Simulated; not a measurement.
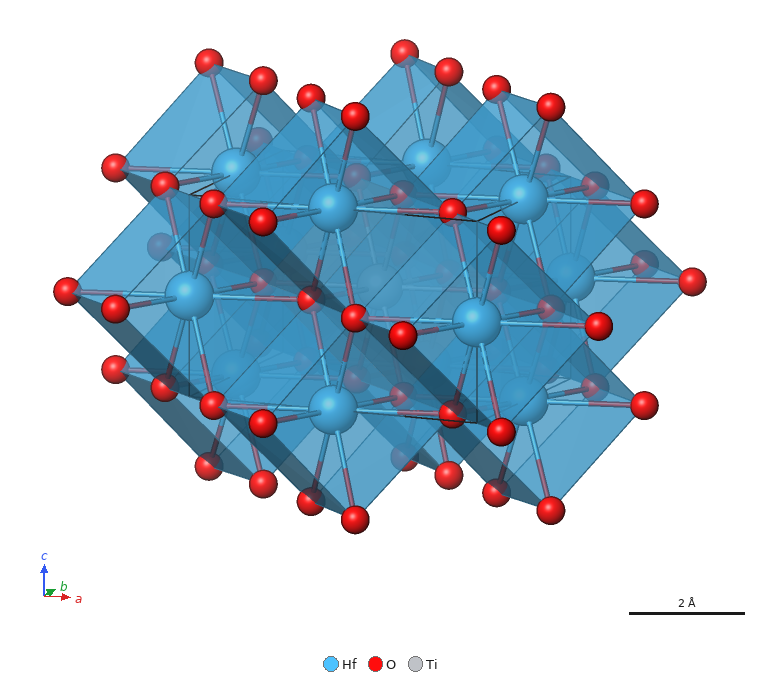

Fig. 1: The input geometry (polyhedral view of the cell of the calculation, seen slightly off an axis; polyhedra are completed across the faces of the cell). An atom can appear more than once, as a periodic image.

**Hf₃TiO₈: band-structure calculation**

- system: Hf₃TiO₈ (Cmmm, 12 atoms in the cell)
- method: DFT, r2SCAN, plane waves, PAW, no spin polarisation

The structure was built on a prototype by a generator; it need not be a known phase. The geometry comes from this level: r2SCAN.

Input file
```yaml
crystal:
  lattice:
    - [3.5260980537, -4.998021634, 0.0]
    - [3.5260980537, 4.998021634, 0.0]
    - [0.0, 0.0, 3.5426521698]
  atoms:
    - { symbol: Hf, position: [0.0, 0.5, 0.0] }
    - { symbol: O, position: [0.3798694725, 0.133361749, 0.5] }
    - { symbol: O, position: [0.133361749, 0.3798694725, 0.5] }
    - { symbol: Ti, position: [0.5, 0.5, 0.5] }
    - { symbol: O, position: [0.8741962282, 0.1258037718, 0.0] }
    - { symbol: O, position: [0.6199237342, 0.3800762658, 0.0] }
    - { symbol: Hf, position: [0.0, 0.0, 0.5] }
    - { symbol: O, position: [0.3800762658, 0.6199237342, 0.0] }
    - { symbol: O, position: [0.1258037718, 0.8741962282, 0.0] }
    - { symbol: Hf, position: [0.5, 0.0, 0.0] }
    - { symbol: O, position: [0.866638251, 0.6201305275, 0.5] }
    - { symbol: O, position: [0.6201305275, 0.866638251, 0.5] }
kpoints:
  mp_grid: { grid: [4, 4, 8] }
  band_path:
    path:
      - [0.0, 0.0, 0.0]
      - [-0.5, 0.5, 0.0]
      - [-0.3744321243, 0.6255678757, 0.0]
      - [0.3744321243, 0.3744321243, 0.0]
      - [0.0, 0.0, 0.5]
      - [0.3744321243, 0.3744321243, 0.5]
      - [-0.3744321243, 0.6255678757, 0.5]
      - [-0.5, 0.5, 0.5]
      - [0.0, 0.5, 0.0]
    npoints: 1
hamiltonian:
  xc: r2scan
scf:
  occupations: { method: fixed }
  n_extra_bands: 7
output:
  forces: true
  stress: true
  eigenvalues: true
  write_density: true
  write_potential: true
  elf: true
  volumetric_format: npy
```

What the program printed
```
scf.n_extra_bands = 7 over 69 filled bands (N_el = 138.0): the run solves 76 bands
Engine: dft, x86_64-unknown-linux-gnu
Pseudopotentials: kind: paw
Pseudopotential: Hf, paw, valence charge 26, recommended cutoff 500 eV (meta_gga), Hf.paw
Pseudopotential: O, paw, valence charge 6, recommended cutoff 500 eV (meta_gga), O.paw
Pseudopotential: Ti, paw, valence charge 12, recommended cutoff 500 eV (meta_gga), Ti.paw
Functional definition: r2SCAN
  parameter k0 = 0.174
  parameter k1 = 0.065
  parameter a1 = 4.9479
  exchange = r2scan_x(k0 = k0, k1 = k1, a1 = a1)
  correlation = r2scan_c
Crystal: 12 atoms, lattice volume = 124.868 Å³
Basis set: ecut = 500 eV, 3171 PW (Γ), exchange–correlation on 180×180×108 points (64 copies of the dense FFT grid, shifted against one another)
Bands: 76, of which v1, the nominal top of the filled ones, is band 69 counted from 1 (68 counted from 0)
Symmetry: 8 space group operations
Space group: Cmmm (ITA 65), of the structure as read, at distance tolerance 5.0e-5 Å
k-points: 35 of 128
Non-local potential: Hf, projectors of the file, l = 0: 3, l = 1: 2, l = 2: 2, l = 3: 3
Non-local potential: O, projectors of the file, l = 0: 2, l = 1: 2, l = 2: 1
Non-local potential: Ti, projectors of the file, l = 0: 3, l = 1: 2, l = 2: 3, l = 3: 1
PAW form: soft (Blöchl's): semilocal exchange-correlation on the pseudo side does not see the compensation charge
PAW frozen core: Hf, regenerated for the run's functional (the file was generated under x = pbe(κ = 0.804, μ = 0.2195149727645171), c = pbe(β = 0.06672455060314922))
PAW frozen core: O, regenerated for the run's functional (the file was generated under x = pbe(κ = 0.804, μ = 0.2195149727645171), c = pbe(β = 0.06672455060314922))
PAW frozen core: Ti, regenerated for the run's functional (the file was generated under x = pbe(κ = 0.804, μ = 0.2195149727645171), c = pbe(β = 0.06672455060314922))
PAW one-centre angular grid: Hf, 974 points (default); XC on 160 Gauss nodes
PAW one-centre angular grid: O, 302 points (default); XC on 160 Gauss nodes
PAW one-centre angular grid: Ti, 590 points (default); XC on 160 Gauss nodes
Initial density: superposition of atomic densities (neutral atoms: chi_scale 0, normalization atom), corrected by the library's trained network
Initial wavefunctions: pseudopotential atomic-orbital guess
Functional: x = r2scan, c = r2scan; τ floored in thin density (d = 2e-4 eV/Å³)
SCF iter   1: F=—  HF=-54273.530980 eV  |F-HF|=—  |Δ(HF+E_count)|=         —  Δρ=1.77e-2  dr2=4.61e-1  dr2_τ=8.83e-1  ethr=1.77e-3  ⟨swp⟩=4.5  Hψ=8064  notcnv=0  defer=164
preconditioner: auto → Resta (q_TF=auto, 2.774 Å⁻¹)  ε∞=6.0  [insulator: Δε(μ)=2.565 eV  Ē_g=17.002 eV  n_scr=48 (ndim 8)  ℏωp=37.9 eV  f_vac=0.053  ε∞_Penn≈6.0]
SCF iter   2: F=—  HF=-54273.760989 eV  |F-HF|=—  |Δ(HF+E_count)|=   2.30e-1  Δρ=7.30e-3  dr2=4.96e-2  dr2_τ=1.69e-2  ethr=3.34e-4  ⟨swp⟩=3.0  Hψ=5773  notcnv=0  defer=174
SCF iter   3: F=—  HF=-54273.758898 eV  |F-HF|=—  |Δ(HF+E_count)|=   2.09e-3  Δρ=3.98e-3  dr2=1.32e-2  dr2_τ=1.45e-3  ethr=3.59e-5  ⟨swp⟩=2.5  Hψ=4958  notcnv=0  defer=175
SCF iter   4: F=—  HF=-54273.759278 eV  |F-HF|=—  |Δ(HF+E_count)|=   3.80e-4  Δρ=1.44e-3  dr2=2.09e-3  dr2_τ=3.14e-4  ethr=9.59e-6  ⟨swp⟩=2.0  Hψ=3498  notcnv=0  defer=175
SCF iter   5: F=—  HF=-54273.758638 eV  |F-HF|=—  |Δ(HF+E_count)|=   6.40e-4  Δρ=2.60e-4  dr2=7.53e-5  dr2_τ=9.98e-6  ethr=1.51e-6  ⟨swp⟩=2.0  Hψ=4513  notcnv=0  defer=175
SCF iter   6: F=—  HF=-54273.758782 eV  |F-HF|=—  |Δ(HF+E_count)|=   1.44e-4  Δρ=1.25e-4  dr2=2.09e-5  dr2_τ=1.79e-6  ethr=5.45e-8  ⟨swp⟩=2.0  Hψ=4934  notcnv=0  defer=76
SCF iter   7: F=—  HF=-54273.758779 eV  |F-HF|=—  |Δ(HF+E_count)|=   3.53e-6  Δρ=6.77e-5  dr2=7.27e-6  dr2_τ=5.15e-7  ethr=1.52e-8  ⟨swp⟩=2.0  Hψ=4953  notcnv=0  defer=76
SCF iter   8: F=—  HF=-54273.758778 eV  |F-HF|=—  |Δ(HF+E_count)|=   8.87e-7  Δρ=3.47e-5  dr2=1.89e-6  dr2_τ=1.04e-7  ethr=5.27e-9  ⟨swp⟩=2.0  Hψ=4863  notcnv=0  defer=76
SCF iter   9: F=—  HF=-54273.758778 eV  |F-HF|=—  |Δ(HF+E_count)|=   1.98e-7  Δρ=1.55e-5  dr2=2.78e-7  dr2_τ=3.76e-8  ethr=1.37e-9  ⟨swp⟩=2.0  Hψ=4429  notcnv=0  defer=76
SCF iter  10: F=-54273.758778 eV  HF=-54273.758778 eV  |F-HF|=6.28e-9  |Δ(HF+E_count)|=   5.60e-8  Δρ=3.09e-6  dr2=1.31e-8  dr2_τ=3.23e-9  ethr=7.25e-11  ⟨swp⟩=14.4  Hψ=23652  notcnv=0
SCF 1 converged in 10 iterations: F = -54273.758778 eV  dr2 = 1.31e-8
  greatest PAW one-centre occupation: 0.999 electrons in one spin orbital (limit 2), on the Ti atom at site 3 (counted from 0), in its partial waves of l = 0
```

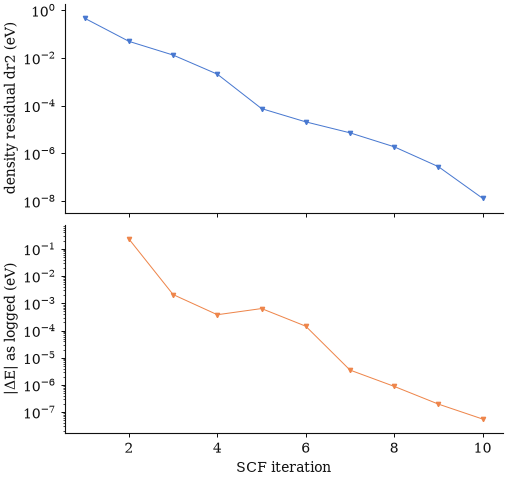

Fig. 2: Convergence of the self-consistent field: density residual dr2 and size of the energy change against the SCF iteration. The residual falls at every step.

```
NSCF: frozen V_eff on 9 k-points
SCF converged after 10 iterations
Free energy (F): -54273.758778 eV
Harris-Foulkes:  -54273.758778 eV  (|F-HF|=6.28e-9)
Internal energy: -54273.758778 eV  (E = F + TS)
E sigma→0 (E₀):  -54273.758778 eV
Fermi energy:    14.990362 eV
--- Per-component energies (eV) ---
  E_band       = -102.836395
  E_kinetic    = 2951.660976
  E_local      = -19156.453619  (includes V_loc(G=0)·N_el)
  E_nonlocal   = -3360.606752
  E_hartree    = 8709.117414
  E_xc         = -1535.759701
  E_vxc        = -1863.661003  (∫ρ·V_xc dr)
  E_paw        = -23187.248798  (= ΣΔE_a)
  E_vpaw       = 3802.816823  (= ΣTr[D̂ρ^β])
  E_aug_tail   = 0.008497  (compensation charges beyond the density's cutoff)
  E_vtau       = 105.162475  (kinetic-family band-sum trace: ∫τ·v_τ [+ j·A + Jᵃ·Aᵃ] dr)
  E_ewald      = -18694.932375
  E_core_change = 0.455581  (= ΣΔE_core)
  E_smearing   = -0.000000  (= −TS)
  E_closure    = 0.000000  (closes the sum)
  Σ components = -54273.758778   (vs F -54273.758778, Δ=0.00e0)
--- Forces (eV/Å), atoms counted from 1 ---
  atom   1  Hf     0.00000000     0.00000000     0.00000000
  atom   2  O     -0.00073867     0.00273702     0.00000000
  atom   3  O     -0.00073867    -0.00273702     0.00000000
  atom   4  Ti     0.00000000     0.00000000     0.00000000
  atom   5  O      0.00000000    -0.00372557     0.00000000
  atom   6  O      0.00000000     0.00061325     0.00000000
  atom   7  Hf     0.00000000     0.00000000     0.00000000
  atom   8  O      0.00000000    -0.00061325     0.00000000
  atom   9  O      0.00000000     0.00372557     0.00000000
  atom  10  Hf     0.00000000     0.00000000     0.00000000
  atom  11  O      0.00073867     0.00273702     0.00000000
  atom  12  O      0.00073867    -0.00273702     0.00000000
  max |Σ_I F_I| component: 8.67e-19 eV/Å
--- Stress (GPa, compression-positive) ---
       -0.025117       0.000000       0.000000
        0.000000       0.032834       0.000000
        0.000000       0.000000      -0.025224
  P = ⅓ Tr σ = -0.0058 GPa (-0.058 kbar)
--- Band table (eV; the first three rows and the last of 35) ---
  k-point 0: bands = ["-47.8986", "-47.6484", "-47.6423", "-44.8934", "-20.0111", "-20.0071", "-19.9023", "-16.2250", "-16.0228", "-15.8480", "-15.8244", "-15.6573", "-15.6317", "-15.5827", "-15.5813", "-15.5791", "-5.1320", "-3.9528", "-3.7544", "-3.1244", "-3.0120", "-2.8622", "-2.7891", "-1.9081", "3.7399", "3.7558", "3.7578", "3.7733", "3.7766", "3.7830", "3.7968", "3.9923", "3.9970", "4.0049", "4.0062", "4.0179", "4.0251", "4.0331", "4.0348", "4.0373", "4.0429", "4.0432", "4.0444", "4.0532", "4.1552", "8.1412", "9.2085", "9.2205", "9.2385", "10.3590", "10.3639", "10.3820", "10.4079", "11.0595", "11.0857", "11.7395", "11.7906", "11.8921", "11.9907", "12.6939", "12.8661", "12.8666", "12.9911", "13.2121", "13.2538", "14.2475", "14.2660", "14.2734", "14.9904", "17.0489", "17.0931", "18.6617", "18.8532", "18.9792", "19.2566", "19.4827"]
  k-point 1: bands = ["-47.8977", "-47.6475", "-47.6414", "-44.8928", "-20.0102", "-20.0041", "-19.9153", "-16.1986", "-16.0093", "-15.8931", "-15.8235", "-15.6635", "-15.6343", "-15.6311", "-15.6245", "-15.5785", "-4.9885", "-3.8637", "-3.6425", "-3.1145", "-3.0509", "-2.9178", "-2.8238", "-2.0017", "3.7441", "3.7557", "3.7596", "3.7743", "3.7744", "3.7785", "3.7912", "3.9927", "4.0001", "4.0067", "4.0108", "4.0180", "4.0218", "4.0317", "4.0321", "4.0381", "4.0386", "4.0391", "4.0447", "4.0499", "4.1320", "8.3179", "9.3041", "9.3540", "9.4926", "10.1172", "10.1357", "10.4454", "10.5366", "10.8979", "11.1189", "11.2633", "11.3393", "12.3360", "12.4634", "12.7567", "12.7940", "12.9418", "13.0091", "13.3319", "13.3786", "13.8796", "13.9398", "14.2775", "14.9168", "17.1387", "17.2312", "18.6910", "18.8739", "18.9324", "19.4518", "19.6279"]
  k-point 2: bands = ["-47.8955", "-47.6455", "-47.6394", "-44.8914", "-20.0082", "-19.9967", "-19.9465", "-16.1269", "-15.9998", "-15.9751", "-15.8279", "-15.7450", "-15.7317", "-15.6796", "-15.6426", "-15.5710", "-4.6107", "-3.6523", "-3.3704", "-3.1546", "-3.1214", "-3.0507", "-2.8960", "-2.2190", "3.7537", "3.7545", "3.7635", "3.7687", "3.7695", "3.7778", "3.7801", "3.9926", "4.0013", "4.0109", "4.0173", "4.0183", "4.0217", "4.0256", "4.0283", "4.0285", "4.0326", "4.0412", "4.0429", "4.0457", "4.0881", "8.7890", "9.4853", "9.6371", "9.6686", "9.8086", "10.1990", "10.3162", "10.4225", "10.5808", "11.1299", "11.2334", "11.2533", "12.3620", "12.4558", "12.5162", "12.8708", "13.0952", "13.2520", "13.4114", "13.5997", "13.6227", "13.6604", "14.2878", "14.6342", "17.2460", "17.4809", "18.7470", "18.8129", "18.9273", "19.7754", "19.9221"]
  k-point 34: bands = ["-47.8924", "-47.6427", "-47.6364", "-44.8893", "-20.0063", "-19.9921", "-19.9875", "-16.2679", "-16.0782", "-16.0441", "-15.8142", "-15.7638", "-15.7476", "-15.6583", "-15.6561", "-15.5585", "-4.0204", "-3.8248", "-3.2493", "-3.0647", "-3.0171", "-2.9748", "-2.7950", "-2.7174", "3.7428", "3.7535", "3.7641", "3.7665", "3.7703", "3.7821", "3.7836", "3.9893", "3.9998", "4.0123", "4.0144", "4.0146", "4.0163", "4.0185", "4.0233", "4.0350", "4.0415", "4.0423", "4.0467", "4.0490", "4.0507", "8.1294", "8.1613", "10.3239", "10.3243", "10.3579", "10.3829", "10.9199", "11.0746", "11.0766", "11.2407", "11.7057", "11.7703", "11.9260", "11.9900", "12.7884", "12.8571", "12.9071", "12.9595", "13.1275", "13.1959", "13.2701", "13.3374", "14.9821", "14.9853", "17.1860", "17.3326", "18.3178", "18.6131", "18.9057", "19.3688", "19.4408"]
```

File rho_z.tsv
```
# z_ang	rho[e/angstrom^3]
# format = dft-planar-average/11
# lattice	3.526098054	-4.998021634	0.000000000
# lattice	3.526098054	4.998021634	0.000000000
# lattice	0.000000000	0.000000000	3.542652170
# sites	12
# site	72	1.763049027	2.499010817	0.000000000
# site	8	1.809703611	-1.232050935	1.771326085
# site	8	1.809703611	1.232050935	1.771326085
# site	22	3.526098054	0.000000000	1.771326085
# site	8	3.526098054	-3.740481688	0.000000000
# site	8	3.526098054	-1.198762836	0.000000000
# site	72	0.000000000	0.000000000	1.771326085
# site	8	3.526098054	1.198762836	0.000000000
# site	8	3.526098054	3.740481688	0.000000000
# site	72	1.763049027	-2.499010817	0.000000000
# site	8	5.242492496	-1.232050935	1.771326085
# site	8	5.242492496	1.232050935	1.771326085
0.000000	2.322644e0
0.131209	2.170966e0
0.262419	1.773816e0
0.393628	1.275267e0
0.524837	8.284239e-1
0.656047	5.202537e-1
0.787256	3.566667e-1
0.918465	3.132843e-1
1.049675	3.791218e-1
1.180884	5.624864e-1
1.312093	8.700948e-1
1.443303	1.257722e0
1.574512	1.617840e0
1.705721	1.832495e0
1.836931	1.832495e0
1.968140	1.617840e0
2.099349	1.257722e0
2.230559	8.700948e-1
2.361768	5.624864e-1
2.492977	3.791218e-1
2.624187	3.132843e-1
2.755396	3.566667e-1
2.886605	5.202537e-1
3.017815	8.284239e-1
3.149024	1.275267e0
3.280233	1.773816e0
3.411443	2.170966e0
```

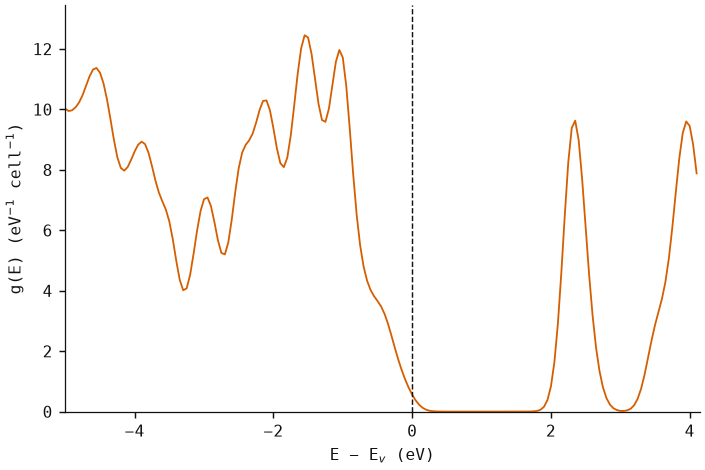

Fig. 3: Density of states (the curve is built from the levels of the k mesh with Gaussians 0.3 eV wide, which also blur the band edges), with energies from the valence-band top. There is a gap of 2.06 eV on the k-point mesh. Small ripples come from the finite k-point mesh.

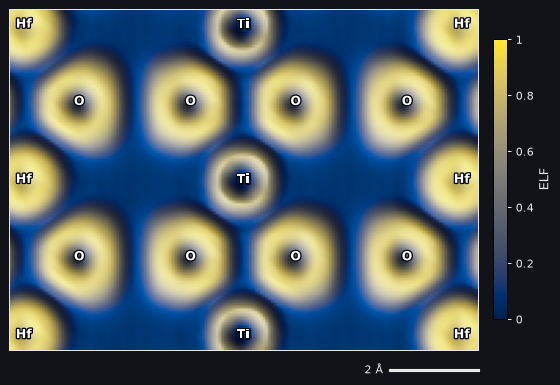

Fig. 4: Electron localisation function on the (100) plane of the conventional cell. Ti–O (2.14 Å): the ELF is about 0.20 at the midpoint. Hf–O (2.17 Å): the ELF peaks at about 0.85 in the valence shell of O, 0.6 Å from its nucleus, and drops to about 0.15 between the two atoms. The strong features right at Ti and Hf lie inside the PAW spheres (semicore, d or f shells) and say nothing about bonding. In a PAW calculation such maps are meaningful between the atoms, not at the nuclei.

Summary

```csv
quantity,value
outcome,converged
space group (tolerance 0.01 Å),Cmmm (65)
electrons treated,138
free energy,−54273.7588 eV
Fermi energy,14.990 eV
gap on the k-point mesh,2.06 eV
pressure,−0.01 GPa
largest force (length of the vector),0.004 eV/Å
hardware,"1 × NVIDIA H100 80GB HBM3, 2 threads of AMD EPYC (Zen 3), 1656 GiB of memory available, shared host"
wall time,23 s (CPU time 9.8 s)
peak memory,1.4 GiB
```

Spin–orbit coupling is left out, which matters for Hf.
